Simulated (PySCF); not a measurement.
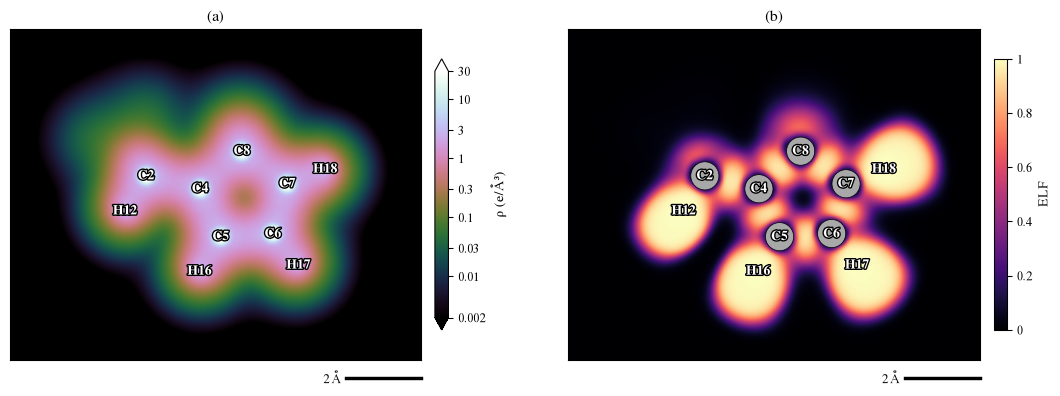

Figure. C8H12 (charge −1, doublet). (a) total electron density; (b) electron localisation function on the plane of atoms C4, C8 and C7. Grey discs cover the atomic cores in the ELF map.

Geometry: GFN2-xTB.

These are results of PySCF 2.14.0, density-fitted response routines, UKS B3LYP, pcH-1 on C H, non-relativistic, mean-field spin-orbit, GIAO, not measurements.

Input

```
{"job": {"kind": "epr", "basis": "pcH-1"}, "charge": -1, "multiplicity": 2}
C      1.526475    -1.267233    -0.881422
C      1.125664     0.143912    -0.399836
C      1.936666     0.469061     0.871749
C     -0.342495     0.287512    -0.198034
C     -1.200836     1.145036    -0.891795
C     -2.509679     0.984486    -0.427883
C     -2.533624     0.022925     0.572997
C     -1.148483    -0.499725     0.797968
H      1.258136    -2.003488    -0.126650
H      2.601663    -1.339606    -1.067746
H      0.995145    -1.511340    -1.799215
H      1.430544     0.858566    -1.179136
H      3.012995     0.409603     0.688023
H      1.695553     1.472556     1.216803
H      1.682574    -0.233722     1.662668
H     -0.888638     1.830909    -1.672007
H     -3.375051     1.528722    -0.792854
H     -3.396360    -0.323416     1.127189
H     -1.074559    -1.608036     0.641830
H     -0.800838    -0.356044     1.854317
```

Command:

```sh
OMP_NUM_THREADS=1 python probes_run.py task.json out
```

> Read the bonding off the picture.

- The plane passes through C and H nuclei.
- C–C (1.39 Å): the density is about 2.1 e/Å³ at the midpoint; the ELF peaks at about 0.95 between the atoms, as expected for a covalent bond.
- C–H (1.08 Å): ρ at the midpoint is about 1.9 e/Å³; the ELF climbs to about 1 towards the hydrogen, as it does in any bond to H; a covalent bond by its length.
- C–C (1.49 Å): ρ is about 1.7 e/Å³ halfway; the ELF peaks at about 0.95 between the atoms; a covalent bond.

The PySCF run behind this (20 atoms in its input) took 87 s of wall time on one thread of Arm Neoverse V2, with a peak memory of 0.99 GiB. The host was shared with other jobs, which can slow a run.
